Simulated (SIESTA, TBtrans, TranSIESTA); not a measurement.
# Green-function transport: Sn chain with one bond drawn out by 2.0 Å, part 2 of 3

Aim: the current through Sn chain with one bond drawn out by 2.0 Å as the bias grows, with the potential solved under bias. The current runs along the third cell vector; the first and last atoms are layers of the leads.

SIESTA 5.4.2, TranSIESTA 5.4.2 and TBtrans 5.4.2; LDA, numerical atomic orbitals (SZP), PseudoDojo norm-conserving files converted to PSML; Green functions with half-infinite leads (the session's first sound run).

So far. Step 2 (Bulk run of the lead): SIESTA lists orbital radii in bohr. The longest on the lead's atoms, 7.37 bohr, is 3.90 Å, so two such orbitals overlap up to 7.80 Å; the nearest atoms of layers two apart are 11.00 Å apart. The projectors of the pseudopotentials let the Hamiltonian reach a little farther than the overlap. Step 3 (Self-consistent junction, 0 V): The open region is not held to a fixed charge; it ends 0.0068 electron under neutrality, which is small.

**4. T(E) at 0 V**

This step: LDA, numerical atomic orbitals (SZP), PseudoDojo norm-conserving files converted to PSML; open system by non-equilibrium Green functions (TBtrans 5.4.2).

T(E) comes from the Green function of the saved Hamiltonian with both leads attached, energy by energy.

TBT.fdf

```
TS.Voltage 0 eV
%block TBT.k
  1 0 0 0.0
  0 1 0 0.0
  0 0 1 0.0
%endblock TBT.k
%block TBT.Contour.line
  from -2.0125 eV to 2.0125 eV
  delta 0.025 eV
  method mid-rule
%endblock TBT.Contour.line
TBT.T.Bulk true
TBT.DOS.Gf true
TBT.T.Eig 3
TBT.Elecs.Eta 0.0001 eV
TBT.DOS.A true
TBT.Current.Orb true
%include DEV.fdf
```

Started as:

```sh
$ OMP_NUM_THREADS=1 mpirun -n 2 tbtrans TBT.fdf > main.tbt0.out
```

Output:

```text
[set-up: chosen lines alone; mixer, timer, moment and ruler lines and repeats of a warning are left out throughout]
                           *  WELCOME TO TBtrans  *
reinit: Reading from file TBT.fdf
reinit: System Label: DEV
tbt: Number of transport k-points = 1
tbt: Electronic temperature (reference)             =  300.0000 K
tbt: No applied bias
tbt:           >> Electrodes <<
tbt: >> Left
tbt:   Chemical shift                               =    0.000000 eV
tbt:   Electronic temperature                       =  300.000000 K
tbt:   Electrode self-energy imaginary Eta          =  0.1000E-03 eV
tbt: >> Right
tbt:   Chemical shift                               =    0.000000 eV
tbt:   Electronic temperature                       =  300.000000 K
tbt:   Electrode self-energy imaginary Eta          =  0.1000E-03 eV
ts:              >> TBtrans contour <<
 Left principal cell is perfect!
 Right principal cell is perfect!
Region (4): [A]-device
  [ 4 -- 7 ]
  [ 1 -- 3 ]
  [ 4 -- 5 ]
  [ 8 -- 10 ]
  [ 6 -- 7 ]
Region (3): [TRI] device region
tbt: [memory] sum of electrode and sparse: 426.508 kB
tbt: Estimated file size of DEV.TBT.nc: 1.573 MB
[...]
Currents (ensure entire Fermi function window):
Left -> Right, V [V] / I [A]:  0.00000     V /  0.00000     A
Left -> Right, V [V] / P [W]:  0.00000     V /  0.00000     W
```

Run time: 1.5 s. Hardware: 2 MPI ranks of Arm Neoverse V1, shared host; peak memory 0.17 GiB.

This step gave:

| Quantity | Value |
| --- | --- |
| transmission at the Fermi level | 0.1999 |
| open channels of the lead | 2.999 |
| conductance | 0.1995 G₀ |
| thermopower | -1.913 μV/K |

One spin. Table of transmission by energy, zero at the Fermi level:

```csv
energy (eV),transmission
-2.000,0.0479
-1.500,0.0668
-1.000,0.0873
-0.500,0.127
0.000,0.200
0.500,0.211
1.000,0.230
1.500,0.259
2.000,0.295
```

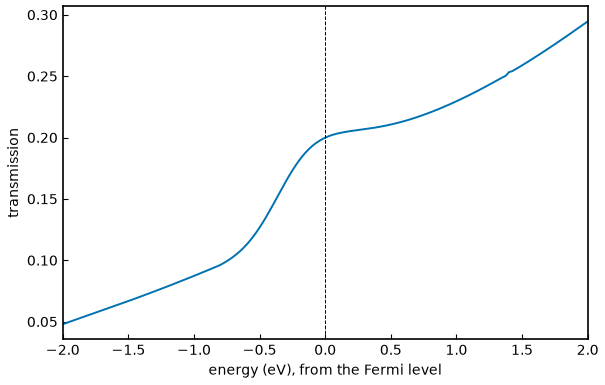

Transmission, plotted against energy.

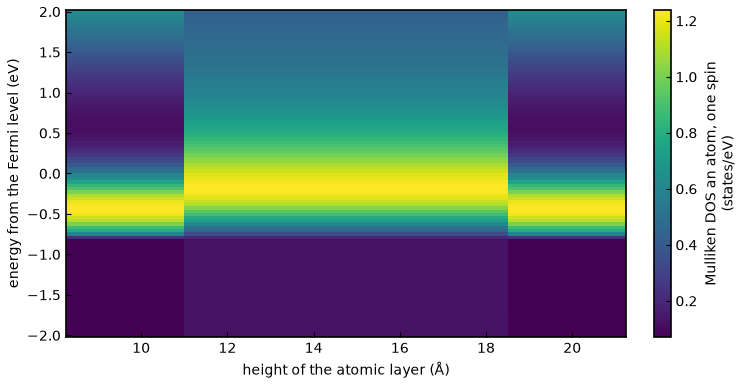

Mulliken DOS an atom, one spin over height of the atomic layer and energy from the Fermi level.

One spin. Open channels of the lead against energy, zero at the Fermi level:

```csv
energy (eV),open channels of the lead
-2.0000,1.000
-1.7500,1.000
-1.5000,1.000
-1.2500,1.000
-1.0000,1.000
-0.7500,3.00
-0.5000,3.00
-0.2500,3.00
0.0000,3.00
0.2500,3.00
0.5000,3.00
0.7500,3.00
1.0000,3.00
1.2500,3.00
1.5000,3.00
1.7500,3.00
2.0000,3.00
```

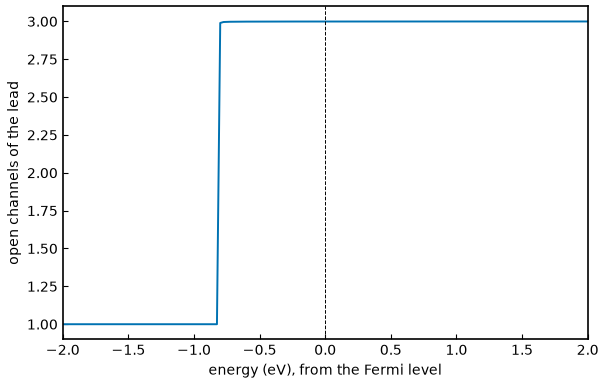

Open channels of the lead against energy.

One spin; device region. Table of density of states, device by energy, zero at the Fermi level; read off at these points:

```csv
energy (eV),"density of states, device (states/eV)"
-2.00,0.389
-1.80,0.392
-1.60,0.394
-1.40,0.395
-1.20,0.396
-1.00,0.396
-0.80,0.819
-0.60,3.48
-0.40,4.60
-0.32,4.67
-0.20,4.39
0.00,3.45
0.20,2.58
0.40,2.01
0.60,1.71
0.80,1.58
1.00,1.56
1.20,1.61
1.40,1.71
1.60,1.84
1.80,1.98
2.00,2.13
```

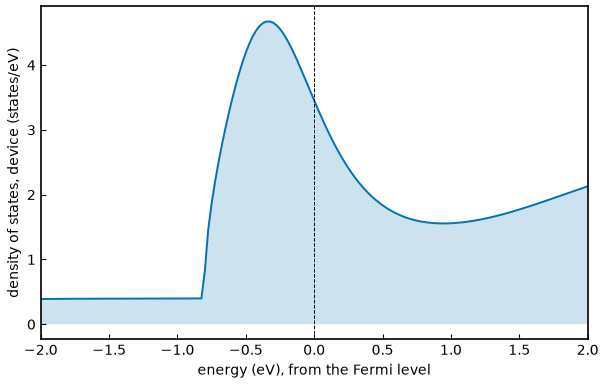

Density of states, device against energy.

Eigenchannel transmission against energy, zero at the Fermi level:

```csv
energy (eV),channel 1,channel 2 = channel 3
-2.0000,0.0479,1.6e-13
-1.7500,0.0572,1.3e-13
-1.5000,0.0668,9.8e-14
-1.2500,0.0767,6.9e-14
-1.0000,0.0873,9.8e-13
-0.7500,0.0984,4.3e-4
-0.5000,0.110,0.00830
-0.2500,0.122,0.0255
0.0000,0.135,0.0326
0.2500,0.148,0.0293
0.5000,0.160,0.0251
0.7500,0.173,0.0226
1.0000,0.186,0.0218
1.2500,0.198,0.0223
1.5000,0.211,0.0240
1.7500,0.223,0.0266
2.0000,0.235,0.0299
```

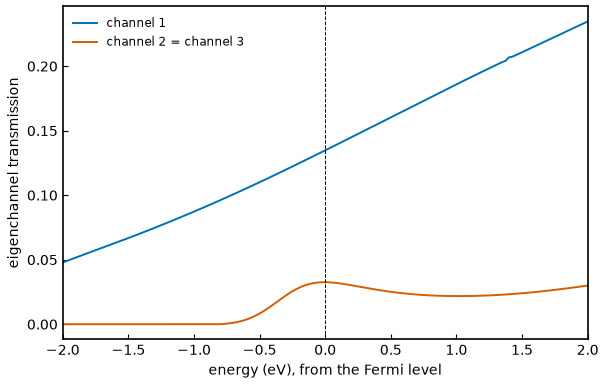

Eigenchannel transmission, plotted against energy.

The conductance is 0.199 G0. The largest eigenchannels at the Fermi level pass 0.13, 0.033 and 0.033. The thermopower is negative, since T(E) rises through the Fermi level. By hand: With G0 = 2e²/h = 77.48 µS, G = 0.199 × 77.48 µS = 15.5 µS, a resistance of 64.7 kΩ. Mott's formula S = −(π²k²T/3e) d ln T/dE has the factor 7.33 µV/K × eV at 300 K; T(−0.05 eV) = 0.1970 and T(+0.05 eV) = 0.2019 give a slope of 0.251 per eV and S ≈ -1.84 µV/K, against -1.91 from the full integral. The shot noise follows from the channels: F = ΣT(1 − T)/ΣT = 0.180 / 0.200 = 0.90.

**5. Self-consistent junction under bias, bias 0.3 V**

This step: LDA, numerical atomic orbitals (SZP), PseudoDojo norm-conserving files converted to PSML; open system by non-equilibrium Green functions (TranSIESTA 5.4.2).

The lower lead's level is set to +0.15 eV and the upper one's to -0.15 eV. The run starts from the density of the voltage before, since a large jump in bias often fails to converge.

DEV.fdf

```
SystemLabel DEV
NumberOfAtoms 10
NumberOfSpecies 1
%block ChemicalSpeciesLabel
  1 50 Sn
%endblock ChemicalSpeciesLabel
LatticeConstant 1.0 Ang
%block LatticeVectors
  9.000000 0.000000 0.000000
  0.000000 9.000000 0.000000
  0.000000 0.000000 29.500000
%endblock LatticeVectors
AtomicCoordinatesFormat Ang
%block AtomicCoordinatesAndAtomicSpecies
  4.500000 4.500000 1.375000 1
  4.500000 4.500000 4.125000 1
  4.500000 4.500000 6.875000 1
  4.500000 4.500000 9.625000 1
  4.500000 4.500000 12.375000 1
  4.500000 4.500000 17.125000 1
  4.500000 4.500000 19.875000 1
  4.500000 4.500000 22.625000 1
  4.500000 4.500000 25.375000 1
  4.500000 4.500000 28.125000 1
%endblock AtomicCoordinatesAndAtomicSpecies
XC.Functional LDA
XC.Authors PW92
PAO.BasisSize SZP
PAO.EnergyShift 0.01 Ry
PAO.SplitNorm 0.15
Mesh.Cutoff 250 Ry
ElectronicTemperature 300 K
Spin non-polarized
MaxSCFIterations 120
SCF.MustConverge true
SCF.DM.Tolerance 0.002
SCF.H.Tolerance 0.03 eV
TS.SCF.DM.Tolerance 0.0001
TS.SCF.H.Tolerance 3.675e-04 Ry
SCF.Mixer.Method Pulay
SCF.Mixer.Weight 0.1
SCF.Mixer.History 4
WriteMullikenPop 1
%block kgrid.MonkhorstPack
  1 0 0 0.0
  0 1 0 0.0
  0 0 6 0.0
%endblock kgrid.MonkhorstPack
%block TS.Elecs
  Left
  Right
%endblock TS.Elecs
%block TS.Elec.Left
  HS ELEC.TSHS
  chemical-potential Left
  semi-inf-direction -A3
  electrode-position 1
  bulk true
  Eta 0.0001 eV
  Out-of-core true
  tbt.Out-of-core false
%endblock TS.Elec.Left
%block TS.Elec.Right
  HS ELEC.TSHS
  chemical-potential Right
  semi-inf-direction +A3
  electrode-position end -1
  bulk true
  Eta 0.0001 eV
  Out-of-core true
  tbt.Out-of-core false
%endblock TS.Elec.Right
%block TS.ChemPots
  Left
  Right
%endblock TS.ChemPots
%block TS.ChemPot.Left
  mu V/2
  contour.eq
    begin
      C-Left
      T-Left
    end
%endblock TS.ChemPot.Left
%block TS.Contour.C-Left
  part circle
  from -50.0 eV + V/2 to -10 kT + V/2
  points 25
  method g-legendre
%endblock TS.Contour.C-Left
%block TS.Contour.T-Left
  part tail
  from prev to inf
  points 10
  method g-fermi
%endblock TS.Contour.T-Left
%block TS.ChemPot.Right
  mu -V/2
  contour.eq
    begin
      C-Right
      T-Right
    end
%endblock TS.ChemPot.Right
%block TS.Contour.C-Right
  part circle
  from -50.0 eV - V/2 to -10 kT - V/2
  points 25
  method g-legendre
%endblock TS.Contour.C-Right
%block TS.Contour.T-Right
  part tail
  from prev to inf
  points 10
  method g-fermi
%endblock TS.Contour.T-Right
TS.Elecs.Neglect.Principal true
TS.Contours.Eq.Pole 2.5 eV
%block TS.Contours.nEq
  neq
%endblock TS.Contours.nEq
%block TS.Contour.nEq.neq
  part line
  from -|V|/2 - 5 kT to |V|/2 + 5 kT
  delta 0.02 eV
  method mid-rule
%endblock TS.Contour.nEq.neq
SaveElectrostaticPotential true
DM.UseSaveDM true
SolutionMethod transiesta
TS.Voltage 0.3 eV
TS.SCF.dQ.Converge false
TS.Contours.nEq.Eta 0.005 eV
```

Started as:

```sh
$ OMP_NUM_THREADS=1 mpirun -n 2 siesta DEV.fdf > main.scf0.3.out
```

Output:

```text
[set-up: chosen lines alone; mixer, timer, moment and ruler lines and repeats of a warning are left out throughout]
                           *  WELCOME TO SIESTA  *
reinit: Reading from file DEV.fdf
reinit: System Label: DEV
Semicore shell(s) with 10 electrons included in the valence for Sn
# WARNING: This information might be incomplete!
siesta: System type = chain
initatomlists: Number of atoms, orbitals, and projectors:     10   140   180
redata: Spin configuration                          = none
redata: Mesh Cutoff                                 =   250.0000 Ry
redata: Max. number of SCF Iter                     =      120
Total number of electrons:   140.000000
siesta: k-grid: Number of k-points = 4
ts: Voltage                                         =    0.3000 Volts
ts: Electronic temperature                          =  300.000000 K
ts: Solution method                                 =    BTD
ts:           >> Electrodes <<
ts: >> Left
ts:   Semi-infinite direction for electrode         = negative wrt. E3
ts:   Chemical shift                                =    0.150000 eV
ts:   Electronic temperature                        =  300.000000 K
ts:   Bulk H, S in electrode region                 =    T
ts: >> Right
ts:   Semi-infinite direction for electrode         = positive wrt. E3
ts:   Chemical shift                                =   -0.150000 eV
ts:   Electronic temperature                        =  300.000000 K
ts:   Bulk H, S in electrode region                 =    T
ts:            >> Residual contour <<
ts:    Number of poles                              =   16
ts:    Number of poles                              =   16
ts:          >> Equilibrium contour <<
ts:         >> non-Equilibrium contour <<
 Left principal cell is perfect!
 Right principal cell is perfect!
Attempting to read DM, EDM from TSDE file... Succeeded...
                     *  WELCOME TO TRANSIESTA  *
InitMesh: MESH = 90 x 90 x 288 = 2332800
InitMesh: Mesh cutoff (required, used) =   250.000   263.416 Ry
[...]
transiesta: Charge distribution, target =    140.00000
Total charge                  [Q]  :    139.99325
Device                        [D]  :     55.07094
Left                          [E1] :    41.15542
Left                 / device [C1] :     0.88604
Right                         [E2] :    41.15542
Right                / device [C2] :     0.88604
Other                         [O]  :      0.83938
Excess charge                [dQ]  : -6.74722E-03
ts-q:         D        E1        C1        E2        C2         dQ
ts-q:    54.966    41.155     0.882    41.155     0.881 -0.121E+00
[...]
iscf     Eharris(eV)        E_KS(eV)     FreeEng(eV)     dDmax    Ef(eV) dHmax(eV)
ts-scf:    1   -25358.039511   -25360.919999   -25360.919999  0.124202 -4.552082  3.668382
ts-q:    55.261    41.155     0.864    41.155     0.896  0.171E+00
ts-scf:    2   -25357.212431   -25361.759311   -25361.759311  0.252981 -4.552082  5.194153
ts-q:    55.128    41.155     0.888    41.155     0.890  0.564E-01
ts-scf:    3   -25362.557298   -25362.914810   -25362.914810  0.128660 -4.552082  0.714328
ts-q:    55.068    41.155     0.888    41.155     0.888 -0.601E-02
ts-scf:    4   -25362.306812   -25362.620826   -25362.620826  0.008159 -4.552082  0.295903
ts-q:    55.108    41.155     0.886    41.155     0.885  0.299E-01
ts-scf:    5   -25362.904279   -25362.764581   -25362.764581  0.011410 -4.552082  0.258569
ts-q:    55.071    41.155     0.886    41.155     0.885 -0.773E-02
ts-scf:    6   -25362.399865   -25362.587183   -25362.587183  0.004332 -4.552082  0.023258
ts-q:    55.072    41.155     0.886    41.155     0.886 -0.610E-02
ts-scf:    7   -25362.613906   -25362.600328   -25362.600328  0.001230 -4.552082  0.013804
ts-q:    55.071    41.155     0.886    41.155     0.886 -0.766E-02
ts-scf:    8   -25362.587011   -25362.593850   -25362.593850  0.000317 -4.552082  0.006646
ts-q:    55.072    41.155     0.886    41.155     0.886 -0.661E-02
ts-scf:    9   -25362.604796   -25362.599215   -25362.599215  0.000182 -4.552082  0.004960
ts-q:    55.071    41.155     0.886    41.155     0.886 -0.677E-02
ts-scf:   10   -25362.597926   -25362.598587   -25362.598587  0.000091 -4.552082  0.003289
SCF Convergence by DM+H criterion
max |DM_out - DM_in|         :     0.0000912519
max |H_out - H_in|      (eV) :     0.0032893360
     Q(TS) - Q(dev)          :    -0.0067746550
SCF cycle converged after 10 iterations
[...]
siesta: E_KS(eV) =           -21350.2456
[...]
Max    0.582772    constrained
[...]
Max    0.295470    constrained
[...]
transiesta: Charge distribution, target =    140.00000
Total charge                  [Q]  :    139.99323
Device                        [D]  :     55.07146
Left                          [E1] :    41.15542
Left                 / device [C1] :     0.88558
Right                         [E2] :    41.15542
Right                / device [C2] :     0.88595
Other                         [O]  :      0.83938
Excess charge                [dQ]  : -6.77465E-03
[...]
siesta: Final energy (eV):
siesta:  Band Struct. =   -2891.119802
siesta:       Kinetic =   12739.282319
siesta:       Hartree =   13722.183280
siesta:         Edftu =       0.000000
siesta:       Eso     =       0.000000
siesta:    Ext. field =       0.000000
siesta:         Exch. =   -5421.774882
siesta:         Corr. =    -465.233489
siesta:     Bulk bias =       0.000000
siesta:   Exch.-corr. =   -5887.008371
siesta:  Ion-electron =  -39682.682126
siesta:       Ion-ion =   -2242.020722
siesta:       Ekinion =       0.000000
siesta: D3 dispersion =       0.000000
siesta:         Total =  -21350.245620
ts:         E-dN  =       0.075317
ts:     Band Stru =   -1158.474810
ts:       Kinetic =    5100.320879
ts:      Ion-elec =  -36056.073652
ts:         Total =  -25362.598587
siesta:         Fermi =      -4.552082
siesta: Atomic forces (eV/Ang):
siesta:      1    0.000000   -0.000000    0.062792
siesta:      2   -0.000000   -0.000000   -0.190927
siesta:      3   -0.000000    0.000000    0.582772
siesta:      4    0.000000   -0.000000    0.295470
siesta:      5    0.000000   -0.000000   -0.159824
siesta:      6   -0.000000   -0.000000    0.078602
siesta:      7   -0.000000   -0.000000   -0.239339
siesta:      8    0.000000    0.000000   -0.397339
siesta:      9    0.000000   -0.000000    0.202419
siesta:     10   -0.000000   -0.000000   -0.278343
siesta: ----------------------------------------
siesta:    Tot   -0.000000   -0.000000   -0.043716
[...]
WARNING: BASIS_ENTHALPY and BASIS_HARRIS_ENTHALPY files are deprecated. They will be removed in future releases.
[...]
Mulliken Atomic Populations:
Atom #   charge [q] valence [e]  Species
     1     0.001253   13.998747  Sn
     2    -0.012398   14.012398  Sn
     3    -0.006762   14.006762  Sn
     4    -0.036101   14.036101  Sn
     5     0.035702   13.964298  Sn
     6     0.069339   13.930661  Sn
     7    -0.026164   14.026164  Sn
     8    -0.007017   14.007017  Sn
     9    -0.012330   14.012330  Sn
    10     0.001253   13.998747  Sn
--------------------
 Total     0.006775
[...]
dhscf: Vacuum level (max, mean) =    0.205823   -0.109337 eV
[...]
Job completed
Job completed
```

Elapsed: 9.7 s, on 2 MPI ranks; peak memory 0.69 GiB.

Numbers from this step:

- excess charge of the open region: -0.00677 e

Electrostatic, mean over the points within 1.5 Å of the atoms' projections. The potential energy less that at 0 V, bias 0.3 V by z:

```csv
z (Å),"potential energy less that at 0 V, bias 0.3 V (eV)"
0,0.150
2,0.145
4,0.141
6,0.140
8,0.140
10,0.145
12,0.170
14,0.0799
16,-0.128
18,-0.164
20,-0.146
22,-0.141
24,-0.141
26,-0.143
28,-0.148
```

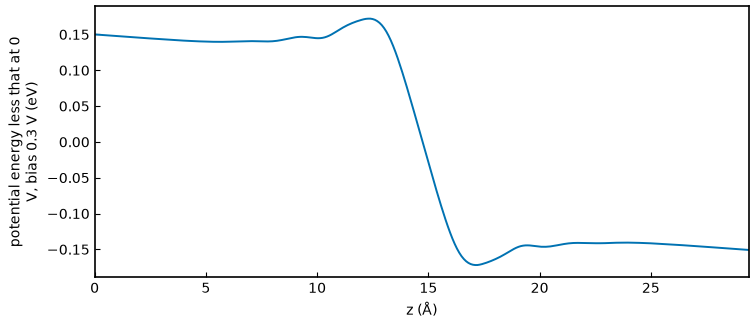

Potential energy less that at 0 V, bias 0.3 V against z.

The open region is not held to a fixed charge; it ends 0.0068 electron under neutrality, which is small.

**6. Transmission and current under bias, bias 0.3 V**

This step: LDA, numerical atomic orbitals (SZP), PseudoDojo norm-conserving files converted to PSML; open system by non-equilibrium Green functions (TBtrans 5.4.2).

The transmission is formed anew from the Hamiltonian under bias, and the current is its integral weighted by the difference of the leads' Fermi functions.

TBT.fdf, as its differences from that of step 4:

```diff
@@ -1,2 +1,2 @@
-TS.Voltage 0 eV
+TS.Voltage 0.3 eV
 %block TBT.k
```

Started as:

```sh
$ OMP_NUM_THREADS=1 mpirun -n 2 tbtrans TBT.fdf > main.tbt0.3.out
```

Output:

```text
[set-up: chosen lines alone; mixer, timer, moment and ruler lines and repeats of a warning are left out throughout]
                           *  WELCOME TO TBtrans  *
reinit: Reading from file TBT.fdf
reinit: System Label: DEV
tbt: Number of transport k-points = 1
tbt: Electronic temperature (reference)             =  300.0000 K
tbt: Voltage                                        =    0.3000 Volts
tbt:           >> Electrodes <<
tbt: >> Left
tbt:   Chemical shift                               =    0.150000 eV
tbt:   Electronic temperature                       =  300.000000 K
tbt:   Electrode self-energy imaginary Eta          =  0.1000E-03 eV
tbt: >> Right
tbt:   Chemical shift                               =   -0.150000 eV
tbt:   Electronic temperature                       =  300.000000 K
tbt:   Electrode self-energy imaginary Eta          =  0.1000E-03 eV
ts:              >> TBtrans contour <<
 Left principal cell is perfect!
 Right principal cell is perfect!
Region (4): [A]-device
  [ 4 -- 7 ]
  [ 1 -- 3 ]
  [ 4 -- 5 ]
  [ 8 -- 10 ]
  [ 6 -- 7 ]
Region (3): [TRI] device region
tbt: [memory] sum of electrode and sparse: 426.508 kB
tbt: Estimated file size of DEV.TBT.nc: 1.573 MB
[...]
Currents (ensure entire Fermi function window):
Left -> Right, V [V] / I [A]: 0.300000     V / 0.226308E-05 A
Left -> Right, V [V] / P [W]: 0.300000     V / -.331557E-06 W
```

The job ended after 1.5 s (2 MPI ranks; peak memory 0.18 GiB).

This step gave:

```yaml
transmission_at_the_fermi_level: 0.1964
current: 4.53e-6 A, both spins
```

One spin; bias 0.3 V. Transmission against energy, zero at the mean Fermi level:

```csv
energy (eV),transmission
-2.0000,0.0476
-1.7500,0.0572
-1.5000,0.0667
-1.2500,0.0767
-1.0000,0.0873
-0.7500,0.0984
-0.5000,0.123
-0.2500,0.167
0.0000,0.196
0.2500,0.206
0.5000,0.211
0.7500,0.219
1.0000,0.230
1.2500,0.244
1.5000,0.259
1.7500,0.276
2.0000,0.295
```

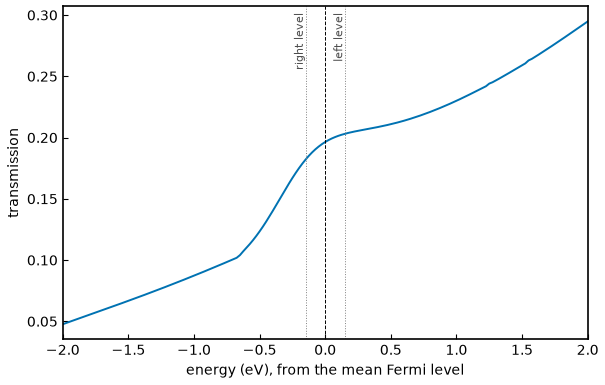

Transmission against energy.

The current is 4.53 μA for both spins, so I/V is 0.195 G0. TBtrans prints one spin, half of that. By hand: Landauer's sum over the window from -0.15 to 0.15 eV: T at five even points is 0.182, 0.190, 0.196, 0.200, 0.203, Simpson's rule gives a mean of 0.195, and I ≈ 77.48 µS × 0.195 × 0.3 V = 4.53 μA, with sharp Fermi edges.

**7. The open system under bias, bias 0.6 V**

This step: LDA, numerical atomic orbitals (SZP), PseudoDojo norm-conserving files converted to PSML; open system by non-equilibrium Green functions (TranSIESTA 5.4.2).

The bias moves on to 0.6 V from the last converged density.

DEV.fdf, as its differences from that of step 5:

```diff
@@ -130,3 +130,3 @@
 SolutionMethod transiesta
-TS.Voltage 0.3 eV
+TS.Voltage 0.6 eV
 TS.SCF.dQ.Converge false
```

Started as:

```sh
$ OMP_NUM_THREADS=1 mpirun -n 2 siesta DEV.fdf > main.scf0.6.out
```

Output:

```text
[...]
initatomlists: Number of atoms, orbitals, and projectors:     10   140   180
siesta: k-grid: Number of k-points = 4
ts: Voltage                                         =    0.6000 Volts
Attempting to read DM, EDM from TSDE file... Succeeded...
InitMesh: MESH = 90 x 90 x 288 = 2332800
[...]
iscf     Eharris(eV)        E_KS(eV)     FreeEng(eV)     dDmax    Ef(eV) dHmax(eV)
[...]
ts-scf:    6   -25362.411442   -25362.567649   -25362.567649  0.004061 -4.552082  0.019489
ts-q:    55.071    41.155     0.885    41.155     0.885 -0.861E-02
[...]
ts-q:    55.073    41.155     0.885    41.155     0.885 -0.689E-02
ts-scf:    9   -25362.576180   -25362.576435   -25362.576435  0.000024 -4.552082  0.004730
[...]
SCF Convergence by DM+H criterion
max |DM_out - DM_in|         :     0.0000244615
max |H_out - H_in|      (eV) :     0.0047302748
     Q(TS) - Q(dev)          :    -0.0068904831
SCF cycle converged after 9 iterations
Total charge                  [Q]  :    139.99311
Excess charge                [dQ]  : -6.89048E-03
siesta:         Total =  -21350.223469
siesta:         Fermi =      -4.552082
dhscf: Vacuum level (max, mean) =    0.351279   -0.109414 eV
Job completed
```

The job ended after 9.3 s (2 MPI ranks; peak memory 0.63 GiB).

Electrostatic, mean over the points within 1.5 Å of the atoms' projections. The potential energy less that at 0 V, bias 0.6 V by z:

```csv
z (Å),"potential energy less that at 0 V, bias 0.6 V (eV)"
0.0,0.300
2.5,0.289
5.0,0.281
7.5,0.283
10.0,0.291
12.5,0.345
15.0,-0.0591
17.5,-0.342
20.0,-0.294
22.5,-0.286
25.0,-0.285
27.5,-0.294
```

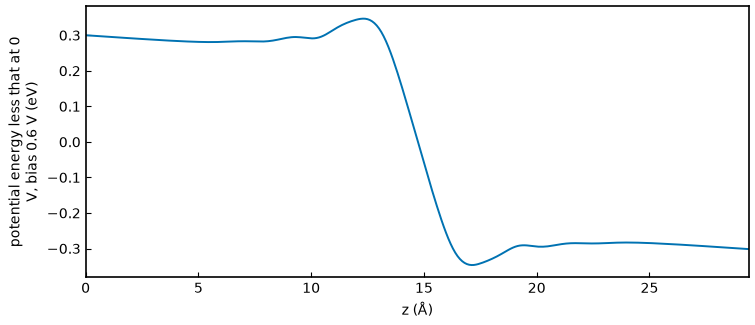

Potential energy less that at 0 V, bias 0.6 V, plotted against z.

The open region is not held to a fixed charge; it ends 0.0069 electron under neutrality, which is small.

(Part 2 of 3 ends here.)

[Logs are printed without paths, hosts, clocks, repeated set-up lines and the standing remarks that a program may print on its own settings, such as how far it seeks lower states.]

[Hosts, paths, dates, database ids (printed as entryN), source tags and the programs' standing remarks are cut or masked in the printed files.]

[The hand estimate by Mott's formula is printed only where it lies within 25 % of the full integral.]
